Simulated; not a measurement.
GeNH₄ClF₂: several calculations on one system

### Relaxation

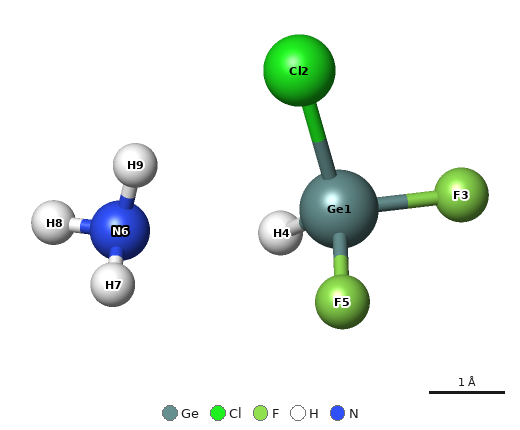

GeNH4ClF2, before the relaxation. A ball-and-stick model, seen at a tilt.

The run was meant to prepare an end point of a later path (reaction) calculation, from a guessed geometry; whether the relaxed structure still is that end point isn't judged here.

Computed with an electronic-structure code, RHF/def2-SVP.

Input file:
```yaml
crystal:
  periodic: [false, false, false]
  atoms:
    - { symbol: Ge, position_ang: [0.351228, 0.063712, -0.053778] }
    - { symbol: Cl, position_ang: [0.493794, -0.179699, 2.117557] }
    - { symbol: F, position_ang: [1.962537, -0.037912, -0.606138] }
    - { symbol: H, position_ang: [-0.244891, 1.353925, -0.532329] }
    - { symbol: F, position_ang: [-0.363471, -1.337267, -0.696712] }
    - { symbol: "N", position_ang: [-2.545206, 0.091878, 1.058576] }
    - { symbol: H, position_ang: [-3.072549, -0.699365, 0.730627] }
    - { symbol: H, position_ang: [-3.19703, 0.824903, 1.279738] }
    - { symbol: H, position_ang: [-2.078611, -0.186275, 1.93096] }
basis:
  gaussian: { orbitals: def2-SVP }
hamiltonian:
  xc: hf
relax:
  f_tol: 0.03
  max_steps: 50
```

Run as
```bash
dft run input.yaml --threads 2 --pin off --max-ram 3072MiB --backend cpu --events-out ev --progress --plain --runs-dir out
```

**Predict the outcome.**

After 9 geometry steps the energy has fallen by 3.77 kcal/mol. Largest force component: 0.98 eV/Å at the start, 0.025 eV/Å at the end. The atom that moves furthest after the best rigid fit is H8 (0.44 Å). Largest moves by element: H 0.44 Å, F 0.29 Å, Ge 0.26 Å, N 0.25 Å, Cl 0.20 Å. Some distances before and after: Ge1–N6 3.103 → 2.621 Å, Ge1–Cl2 2.190 → 2.139 Å, N6–H9 1.028 → 1.007 Å, Ge1–F3 1.706 → 1.721 Å. Bond angles that change, for instance: F3–Ge1–H4 108.9° → 103.5°, F3–Ge1–F5 103.0° → 98.9°, Cl2–Ge1–F5 108.1° → 111.8°. The run took 14 s on 2 threads of INTEL(R) XEON(R) PLATINUM 8581C CPU @ 2.30GHz (Emerald Rapids) (shared host), peak memory 0.28 GiB.

Step by step:

| step | E − E(0), kcal/mol | largest force component, eV/Å |
| --- | --- | --- |
| 0 | 0.00 | 0.9825 |
| 1 | -1.82 | 1.0091 |
| 2 | -1.98 | 1.6688 |
| 3 | -2.70 | 1.0488 |
| 4 | -3.23 | 0.2937 |
| 5 | -3.58 | 0.1457 |
| 6 | -3.66 | 0.1076 |
| 7 | -3.70 | 0.0956 |
| 8 | -3.75 | 0.1250 |
| 9 | -3.77 | 0.0247 |

Final geometry:

```xyz
9

Ge    0.1405    0.0707    0.0968
Cl    0.6864   -0.1370    2.1544
F     1.6774   -0.0204   -0.6718
H    -0.4156    1.3813   -0.3847
F    -0.5502   -1.3641   -0.5249
N    -2.3017    0.0345    1.0473
H    -2.7761   -0.6575    0.4905
H    -2.8488    0.8794    1.0216
H    -2.3062   -0.2931    1.9994
```

After the run, drawn alike:

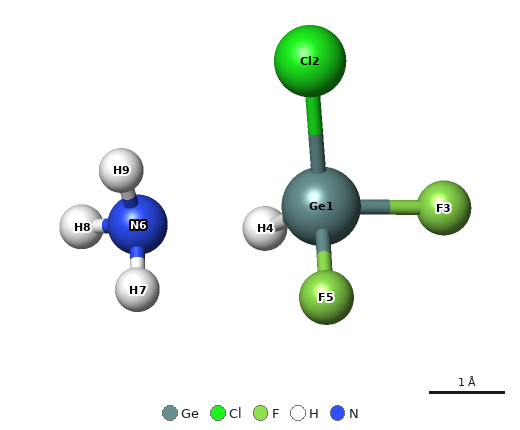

Limits of the set-up: the start holds two separate molecules, 2.6 Å apart at their closest, whose relative position is a soft coordinate and is computed without a dispersion correction; Hartree-Fock leaves out electron correlation.

### Relaxation

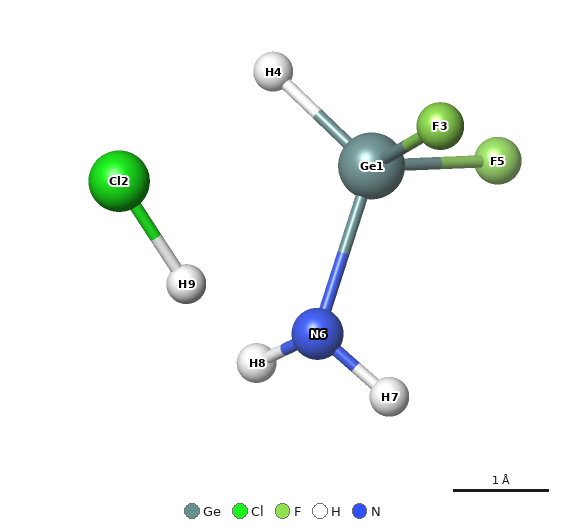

Starting structure of GeNH4ClF2. The picture is a ball-and-stick view, seen from a free direction.

The run was meant to prepare an end point of a later path (reaction) calculation, from a guessed geometry; whether the relaxed structure still is that end point isn't judged here.

These are results of RHF/def2-SVP, not measurements.

The input:
```yaml
crystal:
  periodic: [false, false, false]
  atoms:
    - { symbol: Ge, position_ang: [-0.54127, 0.011936, -0.318267] }
    - { symbol: Cl, position_ang: [0.161807, 0.994839, 2.889465] }
    - { symbol: F, position_ang: [0.661664, -1.105781, 0.139832] }
    - { symbol: H, position_ang: [-0.04082, 1.428664, -0.35551] }
    - { symbol: F, position_ang: [-0.916421, -0.486416, -1.916178] }
    - { symbol: "N", position_ang: [-2.014687, -0.313884, 0.775658] }
    - { symbol: H, position_ang: [-2.461815, -1.199271, 0.59853] }
    - { symbol: H, position_ang: [-2.712209, 0.411044, 0.773862] }
    - { symbol: H, position_ang: [-0.83045, 0.15277, 2.641107] }
basis:
  gaussian: { orbitals: def2-SVP }
hamiltonian:
  xc: hf
relax:
  f_tol: 0.03
  max_steps: 50
output:
  orbitals: {}
```

Launched with:
```bash
dft run input.yaml --threads 2 --pin off --max-ram 3072MiB --backend cpu --events-out ev --progress --plain --runs-dir out
```

### Where does the relaxation end?

Over 11 accepted moves (15 points after the start) the energy falls by 14.4 kJ/mol. The largest force component goes from 1.1 to 0.0045 eV/Å. The line search rejected the trial steps at points 3, 10, 11, 14 of the run, counted from 0. The forces were under the threshold at step 12 (counted from 0), but the run went on from there. The atom that moves furthest after the best rigid fit is Cl2 (0.81 Å). By element the largest moves are Cl 0.81 Å, H 0.46 Å, F 0.46 Å, N 0.22 Å, Ge 0.21 Å. Near-neighbour distances that change, for instance: Ge1–Cl2 3.428 → 4.253 Å, Ge1–N6 1.864 → 1.802 Å, Cl2–H9 1.325 → 1.281 Å, Ge1–H4 1.503 → 1.508 Å. Among the angles between lasting bonds that change: F5–Ge1–N6 108.8° → 111.4°. Among other motions, groups turn about Ge1–N6 by about 25°. The run took 22 s on 2 threads of INTEL(R) XEON(R) PLATINUM 8581C CPU @ 2.30GHz (Emerald Rapids), on a shared host, peak memory 0.27 GiB.

The structure at the end:

```xyz
9

Ge   -0.5462   -0.0507   -0.5194
Cl   -0.2561    1.0110    3.5890
F     0.5780   -1.3078   -0.2644
H     0.1243    1.3000   -0.5521
F    -1.1816   -0.3770   -2.0768
N    -1.8001   -0.2552    0.7591
H    -2.1182   -1.1979    0.9065
H    -2.5905    0.3647    0.7229
H    -0.9037    0.4070    2.6638
```

After the run, drawn alike:

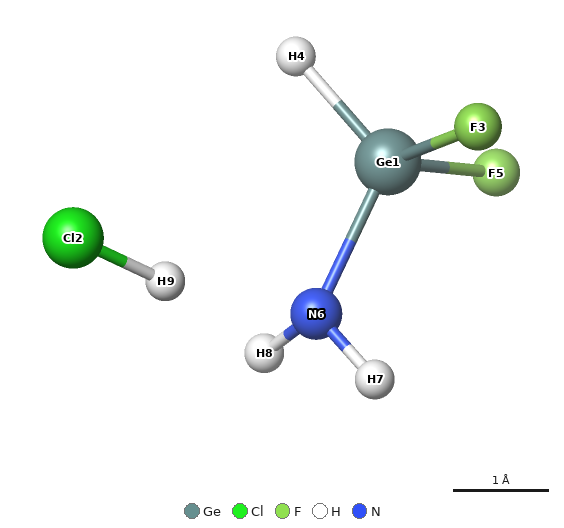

Limits of the set-up: the start holds two separate molecules, 2.3 Å apart at their closest, whose relative position is a soft coordinate and is computed without a dispersion correction; Hartree-Fock leaves out electron correlation.

### Path

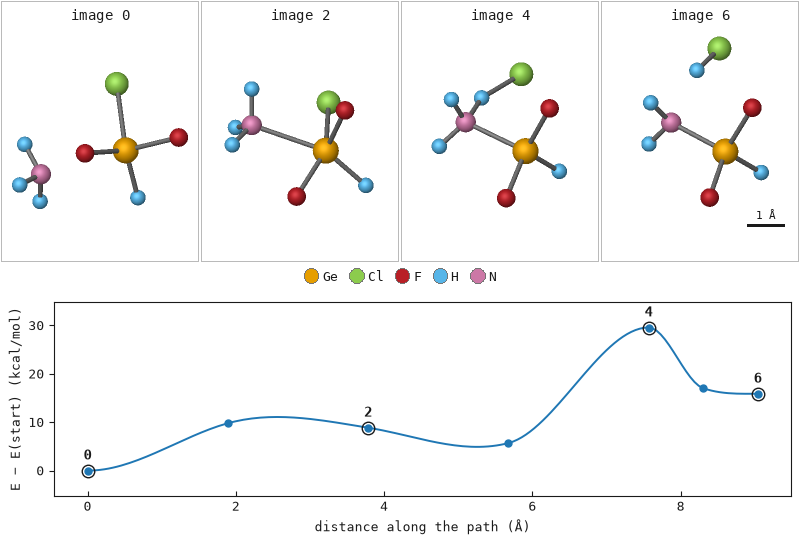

A search for the minimum-energy path of GeNH4ClF2, made up at the start of GeHClF2 and NH3 by the nudged elastic band. Images are numbered from 0 (start) to 6 (end). Style: ball-and-stick. Shown at a tilt.

Computed with RHF/def2-SVP. Run with 5 movable images; climbing image; force threshold 0.05 eV/Å; iteration limit 60; starting path through a guess of the saddle point.

### Read off the barrier and say what moves.

The highest point, image 4, lies 29.6 kcal/mol above the start and 13.7 kcal/mol above the end; the end is at +15.9 kcal/mol relative to the start. The profile has 2 maxima (images 1, 4) with a dip at image 3 (+5.7 kcal/mol), so the process runs in steps. The path has more than one stage, and so few images may leave a stage unresolved. Breaking: Cl–Ge (2.14 → 4.25 Å), H–N (1.01 → 2.21 Å). Forming: Cl–H (3.00 → 1.28 Å), Ge–N (2.62 → 1.80 Å). The band converged in 47 iterations. The largest component of the band force went from 9.3 to 0.049 eV/Å. The climbing image converged on the top of the path. Its vibrational analysis gives one imaginary mode (952i cm⁻¹), as a transition state must have.

Limits of the set-up: the start holds two separate molecules, 2.5 Å apart at their closest, whose relative position is a soft coordinate and is computed without a dispersion correction; Hartree-Fock leaves out electron correlation.

Cost: 4.9 min on 2 threads of INTEL(R) XEON(R) PLATINUM 8581C CPU @ 2.30GHz (Emerald Rapids), with other jobs on the host, peak memory 0.29 GiB.
